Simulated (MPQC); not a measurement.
# One shape, several levels: C2H3B (SMILES B1C=C1)

We compute a comparison of 5 runs (HF/STO-3G, HF/def2-SVP, HF/cc-pVTZ, PBE0/def2-SVP, MP2/3-21G) of C2H3B. 

Program for the calculation: MPQC 2.3.1.

### Step 1. The structure to begin with

C2H3B: 6 atoms, total charge 0, spin state singlet. As SMILES, `B1C=C1`. Geometry: relaxed at GFN2-xTB.

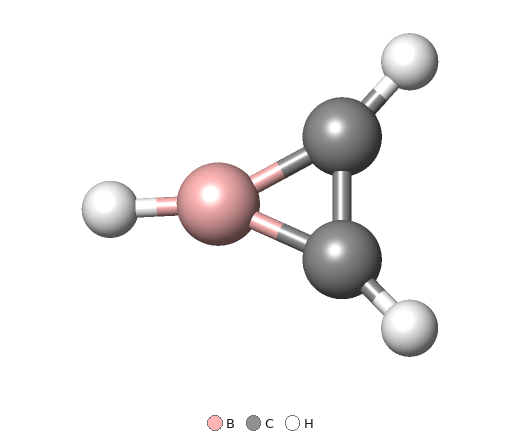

The structure, seen from a chosen angle (boron pink, carbon grey, hydrogen white).

### Step 2. Energy and forces at HF/STO-3G (run 1)

File job.in:

```
% emacs should use -*- KeyVal -*- mode
molecule<Molecule>: (
    symmetry = c1
    unit = angstrom
    { atoms geometry } = {
        B  [ -0.897340       0.053910      -0.232670 ]
        C  [ 0.544820      -0.084810      -0.554930 ]
        C  [ 0.213770       0.039360       0.751280 ]
        H  [ -2.010150       0.120770      -0.520510 ]
        H  [ 1.434170      -0.200370      -1.140930 ]
        H  [ 0.714730       0.071130       1.697750 ]
    }
)
basis<GaussianBasisSet>: (
    name = "STO-3G"
    molecule = $:molecule
    basisdir = "."
    puream = yes
)
mpqc: (
    checkpoint = no
    savestate = no
    restart = no
    do_energy = yes
    do_gradient = yes
    optimize = no
    mole<CLHF>: (
        molecule = $:molecule
        basis = $:basis
        total_charge = 0
        memory = 1000000000
        print_evals = yes
        print_npa = yes
        maxiter = 120
        value_accuracy = 1e-08
        guess_wavefunction<CLHF>: (
            molecule = $:molecule
            total_charge = 0
            memory = 1000000000
            value_accuracy = 1e-3
            basis<GaussianBasisSet>: (
                name = "STO-2G"
                molecule = $:molecule
            )
        )
    )
)
```

The basis set STO-3G is read from a file made from the Basis Set Exchange's data (not shown).

Started as:

```
$ mpqc -o job.out job.in
```

The program printed:

```text
MPQC: Massively Parallel Quantum Chemistry
[...]
      CLSCF::init: total charge = 0
[...]
      nbasis = 18
[...]
      iter     1 energy =  -97.6773745385 delta = 3.57025e-01
[...]
  LUMO is    11   A =   0.315005
  total scf energy = -100.8416643824
[...]
Value of the MolecularEnergy: -100.8416643824
  Gradient of the MolecularEnergy:
      1   -0.0604263497
      2    0.0036128429
      3   -0.0157058986
      4    0.0450831596
      5   -0.0059548272
      6   -0.0335301646
      7    0.0235514205
      8    0.0018560262
      9    0.0512814164
     10   -0.0026887361
     11    0.0001654865
     12   -0.0006604119
[...]
      symmetry = c1
[...]
```

Run time: 0.18 s. Hardware: 1 thread of Arm Neoverse V1, shared host.

### Step 3. Energy and forces at HF/def2-SVP (run 2)

File run.in:

```
molecule<Molecule>: (
   symmetry = c1
   unit = bohr
   { atoms geometry } = {
      B  [ -1.69572684 0.10187514 -0.43968258 ]
      C  [ 1.02956059 -0.16026767 -1.04866572 ]
      C  [ 0.40396675 0.07437962 1.41971344 ]
      H  [ -3.79863297 0.22822222 -0.98362135 ]
      H  [ 2.71018852 -0.37864442 -2.15604523 ]
      H  [ 1.35064395 0.13441622 3.20828253 ]
   }
)
basis<GaussianBasisSet>: (
   name = "def2-SVP"
   molecule = $:molecule
   basisdir = "."
   puream = yes
)
mpqc: (
   checkpoint = no
   savestate = no
   restart = no
   do_energy = yes
   do_gradient = yes
   optimize = no
   mole<CLHF>: (
      molecule = $:molecule
      basis = $:basis
      total_charge = 0
      memory = 1000000000
      print_evals = yes
      print_npa = yes
      maxiter = 120
      value_accuracy = 1e-08
      guess_wavefunction<CLHF>: (
         molecule = $:molecule
         total_charge = 0
         memory = 1000000000
         value_accuracy = 1e-3
         basis<GaussianBasisSet>: (
            name = "STO-3G"
            molecule = $:molecule
         )
      )
   )
)
```

The basis set def2-SVP is read from a file made from the Basis Set Exchange's data (not shown).

Started as:

```
$ mpqc run.in > run.out
```

The program printed:

```text
MPQC: Massively Parallel Quantum Chemistry
[...]
      CLSCF::init: total charge = 0
[...]
      nbasis = 18
[...]
      iter     1 energy = -100.6396829609 delta = 3.58213e-01
[...]
  LUMO is    11   A =   0.154540
  total scf energy = -102.0278944919
[...]
Value of the MolecularEnergy: -102.0278944919
  Gradient of the MolecularEnergy:
      1   -0.0338251506
      2    0.0020186738
      3   -0.0087951107
      4    0.0165332153
      5   -0.0025612341
      6   -0.0182641143
      7    0.0057863428
      8    0.0012390958
      9    0.0240211390
     10    0.0189942661
     11   -0.0011375285
     12    0.0049424453
[...]
      symmetry = c1
[...]
```

Wall time 3.9 s (1 thread of Arm Neoverse V1, shared host); peak memory 0.19 GiB.

Runs 3 to 4 aren't shown in full; the table further down has their settings and results.

### Step 4. Energy and forces at MP2/3-21G (run 5)

File input.in:

```
% C2H3B
molecule<Molecule>: (
  symmetry = c1
  unit = angstrom
  { atoms geometry } = {
    B  [ -0.897340 0.053910 -0.232670 ]
    C  [ 0.544820 -0.084810 -0.554930 ]
    C  [ 0.213770 0.039360 0.751280 ]
    H  [ -2.010150 0.120770 -0.520510 ]
    H  [ 1.434170 -0.200370 -1.140930 ]
    H  [ 0.714730 0.071130 1.697750 ]
  }
)
basis<GaussianBasisSet>: (
  name = "3-21G"
  molecule = $:molecule
  basisdir = "."
  puream = yes
)
mpqc: (
  checkpoint = no
  savestate = no
  restart = no
  do_energy = yes
  do_gradient = yes
  optimize = no
  mole<MBPT2>: (
    molecule = $:molecule
    basis = $:basis
    memory = 1000000000
    method = mp
    nfzc = 3
    reference<CLHF>: (
      molecule = $:molecule
      basis = $:basis
      total_charge = 0
      memory = 1000000000
      print_evals = yes
      maxiter = 120
      value_accuracy = 1e-08
      guess_wavefunction<CLHF>: (
        molecule = $:molecule
        total_charge = 0
        memory = 1000000000
        value_accuracy = 1e-3
        basis<GaussianBasisSet>: (
          name = "STO-3G"
          molecule = $:molecule
        )
      )
    )
  )
)
```

The basis set 3-21G is read from a file made from the Basis Set Exchange's data (not shown).

Started as:

```
$ mpqc -o input.out input.in
```

The program printed:

```text
MPQC: Massively Parallel Quantum Chemistry
[...]
      CLSCF::init: total charge = 0
[...]
      nbasis = 18
[...]
      iter     1 energy = -100.6396830431 delta = 3.58213e-01
[...]
  LUMO is    11   A =   0.166489
  total scf energy = -101.5222688160
[...]
  MP2 correlation energy [au]:         -0.218817251918
  MP2 energy [au]:                   -101.741086067879
[...]
Value of the MolecularEnergy: -101.7410860679
  Gradient of the MolecularEnergy:
      1    0.0025491569
      2   -0.0001634553
      3    0.0006289141
      4   -0.0126868243
      5    0.0024506624
      6    0.0179321054
      7   -0.0026076335
      8   -0.0015183126
      9   -0.0219202168
     10    0.0167895220
     11   -0.0010051364
     12    0.0043713587
[...]
        symmetry = c1
[...]
```

Run time: 1.9 s. Hardware: 1 thread of Arm Neoverse V1, shared host.

### Step 5. Overview of the runs

| run | level | starting guess | integration grid | energy (Eh) | HOMO energy (eV) | LUMO energy (eV) | HOMO–LUMO gap (eV) | wall time |
| --- | --- | --- | --- | --- | --- | --- | --- | --- |
| 1 | HF/STO-3G | STO-2G | – | -100.841664 | -9.77 | 8.57 | 18.34 | 0.18 s |
| 2 | HF/def2-SVP | STO-3G | – | -102.027894 | -11.22 | 4.21 | 15.42 | 3.9 s |
| 3 | HF/cc-pVTZ | MINI (Huzinaga) | – | -102.137239 | -11.17 | 3.77 | 14.93 | 68 s |
| 4 | PBE0/def2-SVP | huckel STO-3G | xfine | -102.585462 | -7.98 | -0.12 | 7.85 | 32 s |
| 5 | MP2/3-21G | STO-3G | – | -101.741086 | -11.30 | 4.53 | 15.83 | 1.9 s |

### Step 6. Outcome

```
                                          quantity          value
                               run 5: total energy  -101.74109 Eh
        run 5: HOMO energy (Hartree–Fock orbitals)      -11.30 eV
        run 5: LUMO energy (Hartree–Fock orbitals)        4.53 eV
      run 5: HOMO–LUMO gap (Hartree–Fock orbitals)       15.83 eV
run 5: correlation energy (3 core orbitals frozen)     -218.8 mEh
                   run 5: largest force on an atom     1.138 eV/Å
```

What this shows: Over runs 1, 2, 3, 4 the HOMO–LUMO gap runs from 7.85 eV (PBE0/def2-SVP) to 18.34 eV (HF/STO-3G). The two ends differ in method and basis. In run 1 the basis is minimal, so the values are rough. All runs together took 1.8 min, the longest 68 s.
